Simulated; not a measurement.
# Cs2B3: a trial structure relaxed, part 2 of 3

Where does Cs2B3 go from the start given, A-type sesquioxide type (P-3m1, No. 164)?

DFT PBE, scalar-relativistic, plane waves, PAW. The steps go on from the part before.

## (3) Coarse relaxation

Contents of input.yaml:

```yaml
crystal:
  lattice:
    - [4.310176489, 0.0, 0.0]
    - [-2.1550882445, 3.7327223342, 0.0]
    - [0.0, 0.0, 6.7059344866]
  atoms:
    - { symbol: Cs, position: [0.3333333333, 0.6666666667, 0.245] }
    - { symbol: Cs, position: [0.6666666667, 0.3333333333, 0.755] }
    - { symbol: B, position: [0.0, 0.0, 0.0] }
    - { symbol: B, position: [0.3333333333, 0.6666666667, 0.645] }
    - { symbol: B, position: [0.6666666667, 0.3333333333, 0.355] }
basis:
  ecutwfc: 420
kpoints:
  mp_grid: { grid: [6, 6, 4] }
hamiltonian:
  xc: pbe
scf:
  occupations: { method: gaussian, width: 0.1 }
  lower_state_search: "off"
output:
  forces: true
  stress: true
  eigenvalues: true
relax:
  adjacent_minimum: "off"
  f_tol: 0.04
  max_steps: 70
  cell: { stress_tol: 0.4 }
```

Started as:

```console
dft run input.yaml --threads 1 --pin off --max-ram 2560MiB --backend cpu --events-out ev --progress --plain --runs-dir out
```

What it wrote:

```text
Warning: RAYON_NUM_THREADS=1 ignored (pool sized by the plan → 1); use --threads N
Engine: dft, x86_64-unknown-linux-gnu
Pseudopotentials: kind: paw
Pseudopotential: Cs, paw, valence charge 9, recommended cutoff 420 eV (normal), Cs.paw
Pseudopotential: B, paw, valence charge 3, recommended cutoff 420 eV (normal), B.paw
Functional definition: PBE
  parameter kappa = 0.804
  parameter beta = 0.06672455060314922
  exchange = pbe_x(kappa = kappa, mu = beta*pi^2/3)
  correlation = pbe_c(beta = beta)
Crystal: 5 atoms, lattice volume = 107.890 Å³
Basis set: ecut = 420 eV, 2129 PW (Γ), exchange–correlation on 60×60×90 points (8 copies of the dense FFT grid, shifted against one another)
Bands: 19, of which v1, the nominal top of the filled ones, is band 14 counted from 1 (13 counted from 0)
Symmetry: 12 space group operations
Space group: P-3m1 (ITA 164), of the structure as read, at distance tolerance 4.8e-5 Å
k-points: 24 of 144
Non-local potential: Cs, projectors of the file, l = 0: 3, l = 1: 2, l = 2: 2, l = 3: 2
Non-local potential: B, projectors of the file, l = 0: 2, l = 1: 2, l = 2: 1
PAW form: soft (Blöchl's): semilocal exchange-correlation on the pseudo side does not see the compensation charge
PAW one-centre angular grid: Cs, 194 points (default); XC on 64 Gauss nodes
PAW one-centre angular grid: B, 110 points (default); XC on 64 Gauss nodes
Initial density: superposition of atomic densities (neutral atoms: chi_scale 0, normalization atom), corrected by the library's trained network
Initial wavefunctions: pseudopotential atomic-orbital guess
Functional: x = pbe(κ = 0.804, μ = 0.2195149727645171), c = pbe(β = 0.06672455060314922)
SCF iter   1: F=—  HF=-11793.389282 eV  |F-HF|=—  |Δ(HF+E_count)|=         —  Δρ=1.22e-2  dr2=7.28e-1  ethr=1.77e-3  ⟨swp⟩=7.5  Hψ=2511  notcnv=0
preconditioner: auto → Kerker (q_TF=auto, 2.166 Å⁻¹)  [metal: Δε(μ)=0.003 eV  Ē_g=7.087 eV  σ=0.100 eV  W_gap=0.02  n_scr=22 (ndim 8)  ℏωp=17.1 eV  f_vac=0.002  D(μ)=7.21/eV (n_scr^D=84)]
SCF iter   2: F=—  HF=-11793.336358 eV  |F-HF|=—  |Δ(HF+E_count)|=   5.29e-2  Δρ=5.65e-3  dr2=1.56e-1  ethr=1.77e-3  ⟨swp⟩=1.0  Hψ=648  notcnv=0
SCF iter   3: F=—  HF=-11793.324821 eV  |F-HF|=—  |Δ(HF+E_count)|=   1.15e-2  Δρ=9.29e-4  dr2=1.55e-3  ethr=5.78e-4  ⟨swp⟩=1.7  Hψ=469  notcnv=0  defer=1
SCF iter   4: F=—  HF=-11793.325187 eV  |F-HF|=—  |Δ(HF+E_count)|=   3.65e-4  Δρ=4.84e-4  dr2=1.26e-3  ethr=5.74e-6  ⟨swp⟩=2.0  Hψ=595  notcnv=0  defer=1
SCF iter   5: F=—  HF=-11793.325115 eV  |F-HF|=—  |Δ(HF+E_count)|=   7.20e-5  Δρ=1.54e-4  dr2=1.52e-4  ethr=4.68e-6  ⟨swp⟩=1.1  Hψ=449  notcnv=0  defer=1
SCF iter   6: F=—  HF=-11793.325112 eV  |F-HF|=—  |Δ(HF+E_count)|=   2.93e-6  Δρ=3.55e-5  dr2=7.76e-6  ethr=5.64e-7  ⟨swp⟩=1.3  Hψ=453  notcnv=0  defer=1
SCF iter   7: F=—  HF=-11793.325122 eV  |F-HF|=—  |Δ(HF+E_count)|=   1.04e-5  Δρ=7.13e-6  dr2=1.39e-7  ethr=2.88e-8  ⟨swp⟩=2.6  Hψ=710  notcnv=0  defer=10
SCF iter   8: F=-11793.325122 eV  HF=-11793.325122 eV  |F-HF|=4.55e-9  |Δ(HF+E_count)|=   5.93e-8  Δρ=1.76e-6  dr2=4.85e-9  ethr=3.70e-10  ⟨swp⟩=6.2  Hψ=1793  notcnv=0
SCF 1 converged in 8 iterations: F = -11793.325122 eV  dr2 = 4.85e-9
relax step   1: F+E_penalty+E_count = -11793.32512224 eV  Δ(F+E_penalty+E_count) = +0.000e0 eV  max|allowed force component| = 2.407e0 eV/Å  Δτ_max = 0.0000 Å  P = +11.979 GPa  Ω = 107.890 Å³  (8 SCF iters, dr2 threshold 1.00e-7 eV, accepted)
Crystal: 5 atoms, lattice volume = 117.114 Å³
Basis set: ecut = 420 eV, 2309 PW (Γ), exchange–correlation on 60×60×90 points (8 copies of the dense FFT grid, shifted against one another)
Initial density: handed on by an earlier stage of this run
Initial wavefunctions: those handed on with the density
SCF iter   1: F=—  HF=-11794.971026 eV  |F-HF|=—  |Δ(HF+E_count)|=         —  Δρ=2.83e-2  dr2=4.45e0  ethr=3.10e-3  ⟨swp⟩=6.3  Hψ=2291  notcnv=0
preconditioner: auto → Kerker (q_TF=auto, 2.136 Å⁻¹)  [metal: Δε(μ)=0.059 eV  Ē_g=7.171 eV  σ=0.100 eV  W_gap=0.32  n_scr=22 (ndim 8)  ℏωp=16.5 eV  f_vac=0.001  D(μ)=5.80/eV (n_scr^D=54)]
SCF iter   2: F=—  HF=-11794.682799 eV  |F-HF|=—  |Δ(HF+E_count)|=   2.88e-1  Δρ=1.31e-2  dr2=9.08e-1  ethr=3.10e-3  ⟨swp⟩=1.5  Hψ=662  notcnv=0  defer=4
SCF iter   3: F=—  HF=-11794.600873 eV  |F-HF|=—  |Δ(HF+E_count)|=   8.19e-2  Δρ=2.17e-3  dr2=1.09e-2  ethr=3.10e-3  ⟨swp⟩=1.9  Hψ=504  notcnv=0  defer=4
SCF iter   4: F=—  HF=-11794.602525 eV  |F-HF|=—  |Δ(HF+E_count)|=   1.65e-3  Δρ=5.01e-4  dr2=8.61e-4  ethr=4.04e-5  ⟨swp⟩=2.6  Hψ=703  notcnv=0  defer=8
SCF iter   5: F=—  HF=-11794.602634 eV  |F-HF|=—  |Δ(HF+E_count)|=   1.10e-4  Δρ=1.40e-4  dr2=9.55e-5  ethr=3.19e-6  ⟨swp⟩=1.8  Hψ=594  notcnv=0  defer=8
SCF iter   6: F=—  HF=-11794.602660 eV  |F-HF|=—  |Δ(HF+E_count)|=   2.58e-5  Δρ=2.91e-5  dr2=3.55e-6  ethr=3.54e-7  ⟨swp⟩=1.4  Hψ=463  notcnv=0  defer=8
SCF iter   7: F=-11794.602660 eV  HF=-11794.602660 eV  |F-HF|=5.47e-8  |Δ(HF+E_count)|=   4.61e-7  Δρ=7.42e-6  dr2=1.65e-7  ethr=1.85e-9  ⟨swp⟩=7.0  Hψ=2143  notcnv=0
SCF 2 converged in 7 iterations: F = -11794.602660 eV  dr2 = 1.65e-7
relax step   2: F+E_penalty+E_count = -11794.60266047 eV  Δ(F+E_penalty+E_count) = -1.278e0 eV  max|allowed force component| = 1.184e0 eV/Å  Δτ_max = 0.1976 Å  P = +7.196 GPa  Ω = 117.114 Å³  energy of the carried Pulay correction = -2.077e-3 eV  (7 SCF iters, dr2 threshold 5.00e-7 eV, accepted)
Crystal: 5 atoms, lattice volume = 128.184 Å³
Basis set: ecut = 420 eV, 2501 PW (Γ), exchange–correlation on 60×60×90 points (8 copies of the dense FFT grid, shifted against one another)
SCF iter   1: F=—  HF=-11795.884753 eV  |F-HF|=—  |Δ(HF+E_count)|=         —  Δρ=2.78e-2  dr2=4.93e0  ethr=3.10e-3  ⟨swp⟩=6.3  Hψ=2324  notcnv=0
preconditioner: auto → Kerker (q_TF=auto, 2.104 Å⁻¹)  [metal: Δε(μ)=0.020 eV  Ē_g=7.204 eV  σ=0.100 eV  W_gap=0.11  n_scr=22 (ndim 8)  ℏωp=15.7 eV  f_vac=0.003  D(μ)=2.92/eV (n_scr^D=22)]
SCF iter   2: F=—  HF=-11795.590285 eV  |F-HF|=—  |Δ(HF+E_count)|=   2.94e-1  Δρ=1.19e-2  dr2=8.40e-1  ethr=3.10e-3  ⟨swp⟩=1.2  Hψ=655  notcnv=0  defer=2
SCF iter   3: F=—  HF=-11795.529003 eV  |F-HF|=—  |Δ(HF+E_count)|=   6.13e-2  Δρ=1.85e-3  dr2=4.74e-3  ethr=3.10e-3  ⟨swp⟩=1.3  Hψ=464  notcnv=0  defer=2
SCF iter   4: F=—  HF=-11795.532038 eV  |F-HF|=—  |Δ(HF+E_count)|=   3.04e-3  Δρ=4.67e-4  dr2=7.25e-4  ethr=1.76e-5  ⟨swp⟩=2.2  Hψ=690  notcnv=0  defer=5
SCF iter   5: F=—  HF=-11795.532123 eV  |F-HF|=—  |Δ(HF+E_count)|=   8.51e-5  Δρ=1.13e-4  dr2=2.20e-5  ethr=2.68e-6  ⟨swp⟩=2.2  Hψ=771  notcnv=0  defer=5
SCF iter   6: F=—  HF=-11795.532178 eV  |F-HF|=—  |Δ(HF+E_count)|=   5.48e-5  Δρ=2.75e-5  dr2=2.91e-6  ethr=8.14e-8  ⟨swp⟩=2.7  Hψ=696  notcnv=0  defer=5
SCF iter   7: F=-11795.532179 eV  HF=-11795.532179 eV  |F-HF|=1.44e-7  |Δ(HF+E_count)|=   1.24e-6  Δρ=1.07e-5  dr2=3.12e-7  ethr=1.85e-9  ⟨swp⟩=7.0  Hψ=2264  notcnv=0
SCF 3 converged in 7 iterations: F = -11795.532179 eV  dr2 = 3.12e-7
relax step   3: F+E_penalty+E_count = -11795.53217925 eV  Δ(F+E_penalty+E_count) = -9.295e-1 eV  max|allowed force component| = 1.018e0 eV/Å  Δτ_max = 0.1992 Å  P = +3.301 GPa  Ω = 128.184 Å³  energy of the carried Pulay correction = -4.357e-3 eV  (7 SCF iters, dr2 threshold 5.00e-7 eV, accepted)
[... from here on, the SCF cycles and remarks between the steps are left out ...]
relax step   4: F+E_penalty+E_count = -11796.03472380 eV  Δ(F+E_penalty+E_count) = -5.025e-1 eV  max|allowed force component| = 9.464e-1 eV/Å  Δτ_max = 0.1984 Å  P = +1.194 GPa  Ω = 136.451 Å³  energy of the carried Pulay correction = -5.926e-3 eV  (7 SCF iters, dr2 threshold 5.00e-7 eV, accepted)
relax step   5: F+E_penalty+E_count = -11796.42219607 eV  Δ(F+E_penalty+E_count) = -3.875e-1 eV  max|allowed force component| = 5.787e-1 eV/Å  Δτ_max = 0.1970 Å  P = +0.143 GPa  Ω = 141.659 Å³  energy of the carried Pulay correction = -6.862e-3 eV  (7 SCF iters, dr2 threshold 5.00e-7 eV, accepted)
relax step   6: F+E_penalty+E_count = -11796.72802182 eV  Δ(F+E_penalty+E_count) = -3.058e-1 eV  max|allowed force component| = 1.425e-1 eV/Å  Δτ_max = 0.1947 Å  P = -0.514 GPa  Ω = 145.507 Å³  energy of the carried Pulay correction = -7.529e-3 eV  (6 SCF iters, dr2 threshold 5.00e-7 eV, accepted)
relax step   7: F+E_penalty+E_count = -11797.00494141 eV  Δ(F+E_penalty+E_count) = -2.769e-1 eV  max|allowed force component| = 1.988e-1 eV/Å  Δτ_max = 0.0626 Å  P = -0.869 GPa  Ω = 145.991 Å³  energy of the carried Pulay correction = -7.612e-3 eV  (6 SCF iters, dr2 threshold 5.00e-7 eV, accepted)
relax step   8: F+E_penalty+E_count = -11797.32747811 eV  Δ(F+E_penalty+E_count) = -3.225e-1 eV  max|allowed force component| = 1.911e-1 eV/Å  Δτ_max = 0.0526 Å  P = -1.262 GPa  Ω = 145.090 Å³  energy of the carried Pulay correction = -7.458e-3 eV  (6 SCF iters, dr2 threshold 5.00e-7 eV, accepted)
relax step   9: F+E_penalty+E_count = -11797.69790593 eV  Δ(F+E_penalty+E_count) = -3.704e-1 eV  max|allowed force component| = 3.057e-1 eV/Å  Δτ_max = 0.0546 Å  P = -1.644 GPa  Ω = 143.196 Å³  energy of the carried Pulay correction = -7.131e-3 eV  (6 SCF iters, dr2 threshold 5.00e-7 eV, accepted)
relax step  10: F+E_penalty+E_count = -11798.11895797 eV  Δ(F+E_penalty+E_count) = -4.211e-1 eV  max|allowed force component| = 4.486e-1 eV/Å  Δτ_max = 0.0540 Å  P = -2.255 GPa  Ω = 140.934 Å³  energy of the carried Pulay correction = -6.734e-3 eV  (8 SCF iters, dr2 threshold 5.00e-7 eV, accepted)
relax step  11: F+E_penalty+E_count = -11798.63250462 eV  Δ(F+E_penalty+E_count) = -5.135e-1 eV  max|allowed force component| = 5.195e-1 eV/Å  Δτ_max = 0.0663 Å  P = -3.176 GPa  Ω = 137.785 Å³  energy of the carried Pulay correction = -6.169e-3 eV  (8 SCF iters, dr2 threshold 5.00e-7 eV, accepted)
relax step  12: F+E_penalty+E_count = -11799.25401044 eV  Δ(F+E_penalty+E_count) = -6.215e-1 eV  max|allowed force component| = 5.276e-1 eV/Å  Δτ_max = 0.0433 Å  P = -4.011 GPa  Ω = 132.507 Å³  energy of the carried Pulay correction = -5.190e-3 eV  (6 SCF iters, dr2 threshold 5.00e-7 eV, accepted)
relax step  13: F+E_penalty+E_count = -11799.94037277 eV  Δ(F+E_penalty+E_count) = -6.864e-1 eV  max|allowed force component| = 6.960e-1 eV/Å  Δτ_max = 0.0295 Å  P = -4.489 GPa  Ω = 125.288 Å³  energy of the carried Pulay correction = -3.781e-3 eV  (6 SCF iters, dr2 threshold 5.00e-7 eV, accepted)
relax step  14: F+E_penalty+E_count = -11800.50435377 eV  Δ(F+E_penalty+E_count) = -5.640e-1 eV  max|allowed force component| = 1.428e0 eV/Å  Δτ_max = 0.0995 Å  P = -3.027 GPa  Ω = 113.333 Å³  energy of the carried Pulay correction = -1.247e-3 eV  (8 SCF iters, dr2 threshold 5.00e-7 eV, accepted)
relax step  15: F+E_penalty+E_count = -11800.97583462 eV  Δ(F+E_penalty+E_count) = -4.715e-1 eV  max|allowed force component| = 1.082e0 eV/Å  Δτ_max = 0.1271 Å  P = +0.635 GPa  Ω = 101.958 Å³  energy of the carried Pulay correction = +1.432e-3 eV  (7 SCF iters, dr2 threshold 5.00e-7 eV, accepted)
relax step  16: F+E_penalty+E_count = -11801.05588033 eV  Δ(F+E_penalty+E_count) = -8.005e-2 eV  max|allowed force component| = 3.036e-1 eV/Å  Δτ_max = 0.0529 Å  P = -0.419 GPa  Ω = 103.629 Å³  energy of the carried Pulay correction = +1.020e-3 eV  (6 SCF iters, dr2 threshold 5.00e-7 eV, accepted)
relax step  17: F+E_penalty+E_count = -11801.06845152 eV  Δ(F+E_penalty+E_count) = -1.257e-2 eV  max|allowed force component| = 2.055e-2 eV/Å  Δτ_max = 0.0114 Å  P = +0.058 GPa  Ω = 102.772 Å³  energy of the carried Pulay correction = +1.231e-3 eV  (6 SCF iters, dr2 threshold 5.00e-7 eV, accepted)
relax step  18: F+E_penalty+E_count = -11801.42990617 eV  Δ(F+E_penalty+E_count) = -3.615e-1 eV  max|allowed force component| = 4.718e-3 eV/Å  Δτ_max = 0.0000 Å  P = +1.704 GPa  Ω = 102.772 Å³  stress off target by 4.98e0 GPa  SCF on the basis re-selected at this cell (its energy is not comparable with the rows above)  (8 SCF iters)
relax step  19: F+E_penalty+E_count = -11801.48899362 eV  Δ(F+E_penalty+E_count) = -5.909e-2 eV  max|allowed force component| = 4.153e-2 eV/Å  Δτ_max = 0.0107 Å  P = +0.417 GPa  Ω = 106.110 Å³  energy of the carried Pulay correction = -1.053e-3 eV  (6 SCF iters, dr2 threshold 5.00e-7 eV, accepted)
relax step  20: F+E_penalty+E_count = -11801.49196964 eV  Δ(F+E_penalty+E_count) = -2.976e-3 eV  max|allowed force component| = 1.166e-2 eV/Å  Δτ_max = 0.0007 Å  P = -0.161 GPa  Ω = 107.782 Å³  energy of the carried Pulay correction = -1.568e-3 eV  (5 SCF iters, dr2 threshold 5.00e-7 eV, accepted)
relax step  21: F+E_penalty+E_count = -11801.49279662 eV  Δ(F+E_penalty+E_count) = -8.270e-4 eV  max|allowed force component| = 2.344e-3 eV/Å  Δτ_max = 0.0032 Å  P = +0.003 GPa  Ω = 107.249 Å³  energy of the carried Pulay correction = -1.405e-3 eV  (6 SCF iters, dr2 threshold 4.59e-7 eV, accepted)
Basis set: ecut = 420 eV, 2149 PW (Γ), exchange–correlation on 48×48×150 points (8 copies of the dense FFT grid, shifted against one another)
iter 1 solved again at ethr=1.87e-6 eV; its pass at ethr=3.10e-3 eV (dr2=5.04e-4 eV) is discarded
SCF iter   1: F=—  HF=-11801.494669 eV  |F-HF|=—  |Δ(HF+E_count)|=         —  Δρ=5.62e-5  dr2=4.58e-7  ethr=1.87e-6  ⟨swp⟩=2.7  Hψ=4053  notcnv=0
eigensolver tolerance schedule: the retry pair's looser diagonalisation over-reported the residual by 1100.55 of it (diagonalisation noise at 1.97 of the residual, at the tolerance the schedule requests for it); recorded, not acted on — ethr = c·dr2/N_el stays at c = 1.0e-1
preconditioner: auto → Kerker (q_TF=auto, 2.168 Å⁻¹)  [metal: Δε(μ)=0.029 eV  Ē_g=8.696 eV  σ=0.100 eV  W_gap=0.16  n_scr=12 (ndim 8)  ℏωp=17.2 eV  f_vac=0.000  D(μ)=2.14/eV (n_scr^D=6)]
SCF iter   2: F=—  HF=-11801.494678 eV  |F-HF|=—  |Δ(HF+E_count)|=   9.19e-6  Δρ=3.05e-5  dr2=1.22e-7  ethr=1.70e-9  ⟨swp⟩=2.4  Hψ=777  notcnv=0
SCF iter   3: F=—  HF=-11801.494680 eV  |F-HF|=—  |Δ(HF+E_count)|=   2.04e-6  Δρ=2.28e-6  dr2=3.86e-9  ethr=4.53e-10  ⟨swp⟩=2.0  Hψ=738  notcnv=0
SCF iter   4: F=-11801.494680 eV  HF=-11801.494680 eV  |F-HF|=8.91e-11  |Δ(HF+E_count)|=   5.98e-9  Δρ=5.52e-7  dr2=5.87e-10  ethr=1.19e-11  ⟨swp⟩=5.5  Hψ=1899  notcnv=0
SCF 22 converged in 4 iterations: F = -11801.494680 eV  dr2 = 5.87e-10
relax step  22: F+E_penalty+E_count = -11801.49467988 eV  Δ(F+E_penalty+E_count) = -1.883e-3 eV  max|allowed force component| = 2.636e-3 eV/Å  Δτ_max = 0.0000 Å  P = +0.022 GPa  Ω = 107.249 Å³  stress off target by 5.07e-2 GPa  SCF on the basis re-selected at this cell (its energy is not comparable with the rows above)  (4 SCF iters)
basis re-selected at this cell: Δ(F+E_penalty+E_count) = -1.883e-3 eV, ΔP = +0.019 GPa vs the last step (what re-selecting the basis moved, of the pressure what is left beyond the Pulay correction that the steps carried, after the strain that the cell walked since its last selection, with what the two solves' SCF thresholds leave and, on support functions, any second-order correction that the steps lacked; it is no measure of the basis error at this ecutwfc). The dense FFT grid was sized anew with the basis: this SCF ran on 24×24×75 points, the steps before it on 24×24×72, so part of this shift can come from that change (see relax.cell in the input reference). This SCF's stress stands 5.07e-2 GPa from its target on what of the cell is left free (relax.cell.stress_tol is 4.00e-1 GPa) and its largest allowed force component is 2.64e-3 eV/Å (relax.f_tol is 4.00e-2 eV/Å): within both
SCF converged after 4 iterations
Free energy (F): -11801.494680 eV
Harris-Foulkes:  -11801.494680 eV  (|F-HF|=8.91e-11)
Internal energy: -11801.483966 eV  (E = F + TS)
E sigma→0 (E₀):  -11801.489323 eV
Entropy (-TS):   -0.010714 eV (-2.143 meV/atom)
Fermi energy:    8.000308 eV
--- Per-component energies (eV) ---
  E_band       = -31.889298
  E_kinetic    = 410.729372
  E_local      = -406.482847  (includes V_loc(G=0)·N_el)
  E_nonlocal   = 100.685107
  E_hartree    = 136.281458
  E_xc         = -439.551563
  E_vxc        = -360.573052  (∫ρ·V_xc dr)
  E_paw        = -10368.661474  (= ΣΔE_a)
  E_vpaw       = -48.811017  (= ΣTr[D̂ρ^β])
  E_aug_tail   = -0.000008  (compensation charges beyond the density's cutoff)
  E_ewald      = -1234.484011
  E_smearing   = -0.010714  (= −TS)
  E_closure    = 0.000000  (closes the sum)
  Σ components = -11801.494680   (vs F -11801.494680, Δ=0.00e0)
--- Forces (eV/Å), atoms counted from 1 ---
  atom   1  Cs     0.00000000     0.00000000    -0.00263610
  atom   2  Cs    -0.00000000    -0.00000000     0.00263610
  atom   3  B      0.00000000    -0.00000000     0.00000000
  atom   4  B     -0.00000000    -0.00000000    -0.00178923
  atom   5  B      0.00000000     0.00000000     0.00178923
  max |Σ_I F_I| component: 3.70e-17 eV/Å
--- Stress (GPa, compression-positive) ---
        0.007653      -0.000000       0.000000
       -0.000000       0.007653       0.000000
        0.000000       0.000000       0.050721
  P = ⅓ Tr σ = 0.0220 GPa (0.220 kbar)
--- Band table (eV; the first three rows and the last of 24) ---
  k-point 0: bands = ["-15.8008", "-15.7925", "-3.1826", "-2.5530", "-0.7331", "0.0973", "0.0973", "0.0981", "0.0981", "2.5134", "5.7759", "8.4981", "9.1197", "9.1197", "9.8914", "10.3403", "11.0550", "11.0550", "12.7162"]
  k-point 1: bands = ["-15.8004", "-15.7929", "-3.1144", "-2.6763", "-0.6146", "0.0972", "0.0972", "0.0982", "0.0982", "2.3501", "6.0386", "8.2922", "9.1193", "9.1193", "9.8949", "10.3281", "11.0586", "11.0586", "12.6903"]
  k-point 2: bands = ["-15.8001", "-15.7933", "-2.9623", "-2.8780", "-0.4954", "0.0971", "0.0971", "0.0983", "0.0983", "2.1909", "6.3380", "8.0401", "9.1189", "9.1189", "9.8979", "10.3175", "11.0623", "11.0623", "12.6672"]
  k-point 23: bands = ["-14.6225", "-14.6225", "-3.4201", "-3.3807", "-3.3486", "-3.3486", "-1.3023", "-1.3023", "2.8778", "2.8778", "3.6942", "5.0158", "7.5330", "7.5330", "8.0046", "9.1329", "9.1329", "11.5592", "12.9643"]
--- Relaxed structure (20 steps of the walk, 20 accepted, 2 SCFs on fresh bases) ---
  F+E_penalty+E_count = -11801.49467988 eV   max|allowed force component| = 2.636e-3 eV/Å   (the final SCF, on the basis selected at the relaxed cell)
  cell:  # Å, volume = 107.2491 Å³
    - [3.351823352500689, 4.184916199116635e-33, 4.649906887907372e-34]
    - [-1.6759116762503445, 2.9027641722635202, 1.6026264772125727e-32]
    - [7.234499802725527e-34, 2.920929295350431e-32, 11.023028633699248]
  atoms:
    - { symbol: Cs, position: [0.3333333333333333, 0.6666666666666666, 0.2234457656708156] }
    - { symbol: Cs, position: [0.6666666666666666, 0.3333333333333333, 0.7765542343291845] }
    - { symbol: B, position: [1.1148231445667316e-35, 1.6338686918370672e-35, -1.2287529094349374e-18] }
    - { symbol: B, position: [0.3333333333333333, 0.6666666666666666, 0.5021480302347416] }
    - { symbol: B, position: [0.6666666666666666, 0.3333333333333333, 0.4978519697652586] }
```

Wall time 43 s (1 thread of Intel Xeon 6975P-C (Granite Rapids), shared host); peak memory 0.4 GiB.

Step by step:

```csv
step,energy from step 1 (eV/cell),largest force component (eV/Å),pressure (GPa),volume (Å³)
1,0.0000,2.4073,11.98,107.89
2,-1.2775,1.1837,7.20,117.11
3,-2.2071,1.0179,3.30,128.18
4,-2.7096,0.9464,1.19,136.45
5,-3.0971,0.5787,0.14,141.66
6,-3.4029,0.1425,-0.51,145.51
7,-3.6798,0.1988,-0.87,145.99
8,-4.0024,0.1911,-1.26,145.09
9,-4.3728,0.3057,-1.64,143.20
10,-4.7938,0.4486,-2.25,140.93
11,-5.3074,0.5195,-3.18,137.78
12,-5.9289,0.5276,-4.01,132.51
13,-6.6153,0.6960,-4.49,125.29
14,-7.1792,1.4275,-3.03,113.33
15,-7.6507,1.0820,0.63,101.96
16,-7.7308,0.3036,-0.42,103.63
17,-7.7433,0.0205,0.06,102.77
18,-8.1048,0.0047,1.70,102.77
19,-8.1639,0.0415,0.42,106.11
20,-8.1668,0.0117,-0.16,107.78
21,-8.1677,0.0023,0.00,107.25
22,-8.1696,0.0026,0.02,107.25
```

Step 1 is the start. Steps 18, 22 each repeat the geometry before them on a plane-wave basis chosen anew, so the energy can jump there without any move.

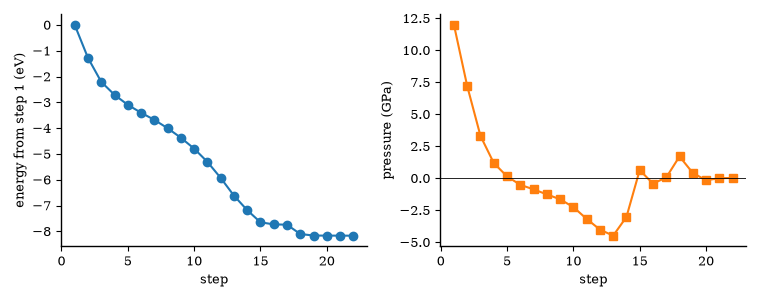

Energy and pressure along the relaxation.

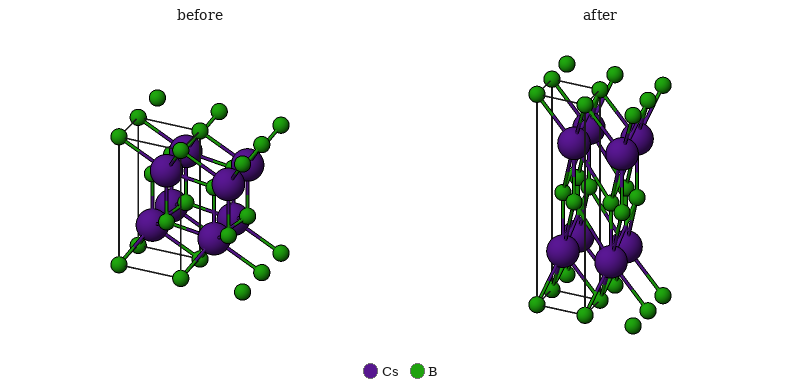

Before and after, at one scale.

|  | before | after | change |
| --- | --- | --- | --- |
| a (Å) | 4.310 | 3.352 | -22.2 % |
| b (Å) | 4.310 | 3.352 | -22.2 % |
| c (Å) | 6.706 | 11.023 | +64.4 % |
| volume (Å³/atom) | 21.58 | 21.45 | -0.6 % |
| shortest distance (Å) | 2.596 | 1.936 | -25.4 % |
| space group (0.01 Å) | P-3m1 | P-3m1 | same |

The run keeps the 12 symmetry operations of the start, so it could not have lowered the symmetry.

(Part 2 of 3 ends here.)
